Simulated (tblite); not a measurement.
# Frequency calculation of C₇H₆ClO₂ (charge −1)

- system: C₇H₆ClO₂, charge −1
- method: GFN2-xTB harmonic vibrations, gas phase (tblite 0.8.0)

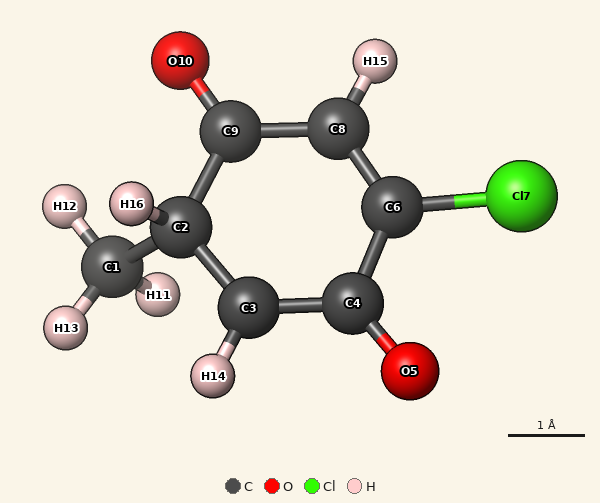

Figure 1. The input geometry (ball-and-stick view, seen at a tilt; atoms are numbered from 1 in the order of the input). Bond lengths as drawn: C–C 1.35 to 1.54 Å, C–Cl 1.73 Å, C–H 1.08 to 1.10 Å and C–O 1.23 to 1.25 Å.

### Summary

```json
{"quantity": "outcome", "value": "converged"}
{"quantity": "total energy", "value": "−841.5604 eV"}
{"quantity": "zero-point energy", "value": "68.9850 kcal/mol"}
{"quantity": "hardware", "value": "1 CPU thread, shared host"}
{"quantity": "wall time", "value": "0.57 s"}
{"quantity": "peak memory", "value": "0.47 GiB"}
```

### The input
```
{"job": {"kind": "ir", "xc": "GFN2-xTB", "basis": "xTB"}, "charge": -1, "multiplicity": 1}
C      2.043682     0.079807    -0.495288
C      0.873196    -0.033260     0.498299
C      0.052505     1.205956     0.494033
C     -1.312834     1.289139     0.271255
O     -2.006443     2.333532     0.269166
C     -1.916547    -0.032839     0.014981
Cl    -3.612416    -0.024358    -0.308083
C     -1.273583    -1.224686    -0.000612
C      0.135971    -1.331628     0.230244
O      0.736363    -2.410763     0.218598
H      1.657251     0.254359    -1.497881
H      2.616785    -0.846070    -0.495543
H      2.695357     0.909136    -0.225465
H      0.589632     2.128456     0.673661
H     -1.813055    -2.141258    -0.205214
H      1.318882    -0.156508     1.499723
```

The first line tells a small driver script what to run in tblite; the rest is the geometry in Å.

Launched with:
```bash
OMP_NUM_THREADS=1 python <driver script> task.json out
```

### Log
```
mode    cm-1     km/mol
  1      27.7      7.23
  2     108.5      4.49
  3     150.2      6.80
  4     198.7      1.64
  5     215.3      0.53
  6     248.9      2.08
  7     305.6      0.90
  8     311.9      6.11
  9     373.1      9.01
 10     425.9      1.65
 11     455.5      8.44
 12     556.0      3.96
 13     627.1      1.55
 14     642.1     20.04
 15     661.1      1.04
 16     690.7     25.39
 17     752.9     13.09
 18     818.3     39.26
 19     838.3     15.72
 20     938.2     77.87
 21     978.1      2.30
 22    1003.4     10.91
 23    1067.8      6.73
 24    1099.5      7.15
 25    1211.9      1.42
 26    1213.7     30.77
 27    1240.2      6.04
 28    1286.0      6.49
 29    1299.8     89.20
 30    1360.6     63.37
 31    1386.5     10.99
 32    1494.7      8.45
 33    1504.1      2.62
 34    1535.7    539.98
 35    1613.1    889.40
 36    1659.2      9.76
 37    2823.3     64.60
 38    3007.7     47.94
 39    3012.3     40.87
 40    3022.9     33.14
 41    3043.4     72.39
 42    3046.4     58.25
ZPE 288.635  H(298)-E 316.308  G(298)-E 196.897 kJ/mol  S 400.51 J/(mol K)
```

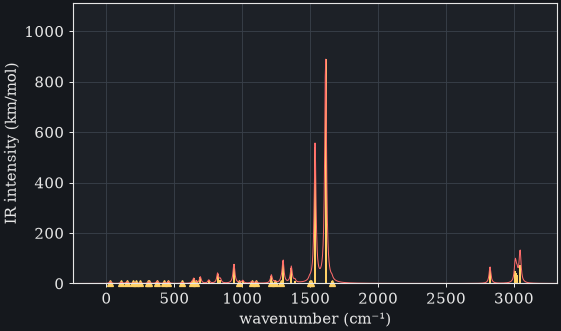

Figure 2. Harmonic infrared spectrum, unscaled: sticks (degenerate modes added up, dark ones marked on the axis) with a Lorentzian envelope of 16 cm⁻¹ full width, scaled to the tallest stick. 42 modes from 28 to 3046 cm⁻¹, none imaginary. The strongest line is at 1613 cm⁻¹ (889 km/mol).

Hardware used: one thread of Arm Neoverse V2. The machine was shared with other jobs.
